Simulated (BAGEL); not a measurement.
**B3LYP/6-31G(d) (density fitting with qzvpp-jkfit, spherical functions) run of C4H4F+ (SMILES Cc1[cH+]c1F)**

Aim: the energy change on altering one bond length of C4H4F+ at B3LYP/6-31G* (density fitting with qzvpp-jkfit, spherical functions), from 2 runs. 

Program for the calculation: BAGEL 1.2.2.

1 further run of the same task is left out (set aside as unsound or not needed).

## 1. Starting point

The species is C4H4F+ (9 atoms), meant as a singlet with charge +1. SMILES: `Cc1[cH+]c1F`. Geometry: relaxed at GFN2-xTB.

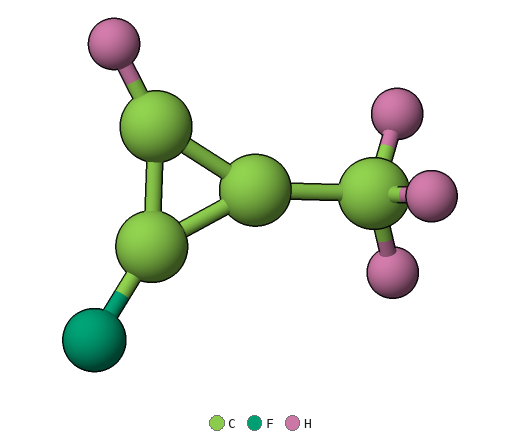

Viewed from a chosen angle; carbon green, fluorine teal, hydrogen pink.

## 2. A single-point energy at B3LYP/6-31G(d) (density fitting with qzvpp-jkfit, spherical functions)

Contents of input.json:

```json
{ "bagel" : [

{
  "title" : "molecule",
  "basis" : "6-31gs.json",
  "df_basis" : "qzvpp-jkfit",
  "angstrom" : "true",
  "geometry" : [
    { "atom" : "C", "xyz" : [      -0.840770,      -0.622320,      -0.835870 ] },
    { "atom" : "C", "xyz" : [       0.058970,       0.022870,       0.062520 ] },
    { "atom" : "C", "xyz" : [       0.540840,       0.235220,       1.362490 ] },
    { "atom" : "C", "xyz" : [       1.109770,       0.907920,       0.316920 ] },
    { "atom" : "F", "xyz" : [       1.972280,       1.731870,      -0.104190 ] },
    { "atom" : "H", "xyz" : [      -1.743260,      -0.001290,      -0.920930 ] },
    { "atom" : "H", "xyz" : [      -0.426060,      -0.703660,      -1.842110 ] },
    { "atom" : "H", "xyz" : [      -1.169070,      -1.589210,      -0.449960 ] },
    { "atom" : "H", "xyz" : [       0.497300,       0.018600,       2.411130 ] }
  ]
},

{ "title" : "ks", "xc_func" : "b3lyp", "charge" : 1 },

{ "title" : "print", "file" : "orbitals.molden", "orbitals" : "true" }

]}
```

The basis set 6-31G* is read from a file made from the Basis Set Exchange's data (not shown).

Started as:

```console
$ BAGEL_NUM_THREADS=1 BAGEL input.json > input.out
```

What it wrote:

```text
* using 1 threads per process

  ===============================================================
  ===============================================================

  *** Geometry ***

  { "atom" : "C", "xyz" : [     -1.588825,     -1.176014,     -1.579565 ] },
  { "atom" : "C", "xyz" : [      0.111437,      0.043218,      0.118146 ] },
  { "atom" : "C", "xyz" : [      1.022039,      0.444501,      2.574733 ] },
  { "atom" : "C", "xyz" : [      2.097161,      1.715720,      0.598892 ] },
  { "atom" : "F", "xyz" : [      3.727069,      3.272760,     -0.196891 ] },
  { "atom" : "H", "xyz" : [     -3.294284,     -0.002438,     -1.740305 ] },
  { "atom" : "H", "xyz" : [     -0.805137,     -1.329725,     -3.481083 ] },
  { "atom" : "H", "xyz" : [     -2.209222,     -3.003172,     -0.850301 ] },
  { "atom" : "H", "xyz" : [      0.939761,      0.035149,      4.556375 ] },

  Number of auxiliary basis functions:      449

  Since a DF basis is specified, we compute 2- and 3-index integrals:
    o Being stored without compression. Storage requirement is 0.022 GB

  Number of basis functions:       78
  Number of electrons      :       37

    * METHOD: MOLECULE                             0.17

  *** Kohn-Sham DFT ***

    * Removing 16719 points whose weight is below 1.00e-10
    * Grid points: 117435

  === Nuclear Repulsion ===
   152.8288977376

       - DIIS with orbital gradients will be used.

  === KS iteration (b3lyp / 6-31gs.json) ===
      0       -214.39842711          0.15927027           0.28
      1       -163.07676077          0.15497615           0.26
      2       -147.34941993          0.24795377           0.27
      3       -226.35664355          0.14807917           0.27
      4       -240.21874456          0.10889926           0.27
      5       -242.09690124          0.12039093           0.27
      6       -241.71813075          0.12099949           0.27
      7       -150.37385586          0.25794130           0.27
      8       -218.91940408          0.20950828           0.27
      9       -250.28096735          0.09335519           0.27
     10       -254.11579616          0.02143884           0.26
     11       -254.13748131          0.02106149           0.26
     12       -254.28850249          0.00288875           0.27
     13       -254.29045853          0.00167091           0.27
     14       -254.29142612          0.00039408           0.27
     15       -254.29147926          0.00011645           0.26
     16       -254.29148439          0.00003775           0.27
     17       -254.29148490          0.00001225           0.26
     18       -254.29148496          0.00000235           0.27
     19       -254.29148496          0.00000159           0.27
     20       -254.29148496          0.00000060           0.27
     21       -254.29148496          0.00000021           0.28
     22       -254.29148496          0.00000004           0.27
     23       -254.29148496          0.00000001           0.27
     24       -254.29148496          0.00000001           0.27
    * SCF iteration converged.

    * Permanent dipole moment:
           (    0.681008,     0.604295,    -0.497333) a.u.

    * METHOD: KS                                   7.25

    * METHOD: PRINT                                0.01

  ===============================================================
```

Wall time 7.8 s (1 thread of Arm Neoverse V2, shared host); peak memory 0.42 GiB.

## 3. The distorted shape

Contents of input.json:

```json
{ "bagel" : [

{
  "title" : "molecule",
  "basis" : "6-31gs.json",
  "df_basis" : "qzvpp-jkfit",
  "angstrom" : true,
  "geometry" : [
    { "atom" : "C", "xyz" : [   -1.048134,   -0.581648,   -0.332728 ] },
    { "atom" : "C", "xyz" : [   -0.148394,    0.063542,    0.565662 ] },
    { "atom" : "C", "xyz" : [    0.333476,    0.275892,    1.865632 ] },
    { "atom" : "C", "xyz" : [    0.902406,    0.948592,    0.820062 ] },
    { "atom" : "F", "xyz" : [    1.764916,    1.772542,    0.398952 ] },
    { "atom" : "H", "xyz" : [   -1.950624,    0.039382,   -0.417788 ] },
    { "atom" : "H", "xyz" : [   -0.426060,   -0.703660,   -1.842110 ] },
    { "atom" : "H", "xyz" : [   -1.376434,   -1.548538,    0.053182 ] },
    { "atom" : "H", "xyz" : [    0.289936,    0.059272,    2.914272 ] }
  ]
},
{
  "title" : "ks",
  "xc_func" : "b3lyp",
  "charge" : 1
},
{
  "title" : "print",
  "file" : "orbitals.molden",
  "orbitals" : true
}

]}
```

The basis set 6-31G* is read from a file made from the Basis Set Exchange's data (not shown).

Started as:

```console
$ BAGEL_NUM_THREADS=1 BAGEL input.json > input.out
```

What it wrote:

```text
* using 1 threads per process

  ===============================================================
  ===============================================================

  *** Geometry ***

  { "atom" : "C", "xyz" : [     -1.980686,     -1.099155,     -0.628765 ] },
  { "atom" : "C", "xyz" : [     -0.280424,      0.120077,      1.068946 ] },
  { "atom" : "C", "xyz" : [      0.630178,      0.521360,      3.525534 ] },
  { "atom" : "C", "xyz" : [      1.705300,      1.792579,      1.549693 ] },
  { "atom" : "F", "xyz" : [      3.335208,      3.349619,      0.753910 ] },
  { "atom" : "H", "xyz" : [     -3.686145,      0.074421,     -0.789505 ] },
  { "atom" : "H", "xyz" : [     -0.805137,     -1.329725,     -3.481083 ] },
  { "atom" : "H", "xyz" : [     -2.601083,     -2.926313,      0.100499 ] },
  { "atom" : "H", "xyz" : [      0.547900,      0.112008,      5.507176 ] },

  Number of auxiliary basis functions:      449

  Since a DF basis is specified, we compute 2- and 3-index integrals:
    o Being stored without compression. Storage requirement is 0.022 GB

  Number of basis functions:       78
  Number of electrons      :       37

    * METHOD: MOLECULE                             0.17

  *** Kohn-Sham DFT ***

    * Removing 16105 points whose weight is below 1.00e-10
    * Grid points: 118049

  === Nuclear Repulsion ===
   151.2165177578

       - DIIS with orbital gradients will be used.

  === KS iteration (b3lyp / 6-31gs.json) ===
      0       -214.88664159          0.15801658           0.28
      1       -164.95110976          0.15497341           0.27
      2       -149.47926115          0.24861664           0.27
      3       -227.15977035          0.14763306           0.27
      4       -240.87717841          0.10604602           0.27
      5       -242.82364650          0.11540347           0.27
      6       -242.46024629          0.11609102           0.27
      7       -154.09738358          0.26457847           0.27
      8       -217.43539566          0.20941015           0.27
      9       -243.11797883          0.11764766           0.27
     10       -251.75208396          0.06675295           0.27
     11       -253.80999243          0.03103671           0.27
     12       -254.07370398          0.01827864           0.27
     13       -254.20764418          0.00438507           0.27
     14       -254.21210107          0.00279875           0.27
     15       -254.21517250          0.00104554           0.27
     16       -254.21552469          0.00032121           0.27
     17       -254.21557294          0.00008538           0.27
     18       -254.21557512          0.00004687           0.27
     19       -254.21557581          0.00001391           0.27
     20       -254.21557582          0.00001156           0.27
     21       -254.21557588          0.00000145           0.27
     22       -254.21557588          0.00000072           0.27
     23       -254.21557588          0.00000022           0.27
     24       -254.21557588          0.00000006           0.27
     25       -254.21557588          0.00000005           0.27
     26       -254.21557588          0.00000001           0.27
     27       -254.21557588          0.00000001           0.27
    * SCF iteration converged.

    * Permanent dipole moment:
           (    0.677730,     0.616728,    -0.447727) a.u.

    * METHOD: KS                                   8.08

    * METHOD: PRINT                                0.01

  ===============================================================
```

It took 8.4 s on 1 thread of Arm Neoverse V2, shared host; peak memory 0.42 GiB.

## 4. Results

At B3LYP/6-31G* (density fitting with qzvpp-jkfit, spherical functions):

| quantity | value |
| --- | --- |
| first shape: total energy | -254.29148 Eh |
| first shape: HOMO energy | -15.58 eV |
| first shape: LUMO energy | -7.43 eV |
| first shape: HOMO–LUMO gap | 8.16 eV |
| distorted shape: total energy | -254.21558 Eh |
| distorted shape: HOMO energy | -14.32 eV |
| distorted shape: LUMO energy | -7.53 eV |
| distorted shape: HOMO–LUMO gap | 6.79 eV |
| energy change with the C1–H7 bond stretched from 1.091 to 1.637 Å | 2.066 eV |

What this shows: With the C1–H7 bond stretched from 1.091 to 1.637 Å the energy rises by 2.07 eV (199 kJ/mol). The first shape isn't relaxed at this level, so the change isn't measured from a minimum.
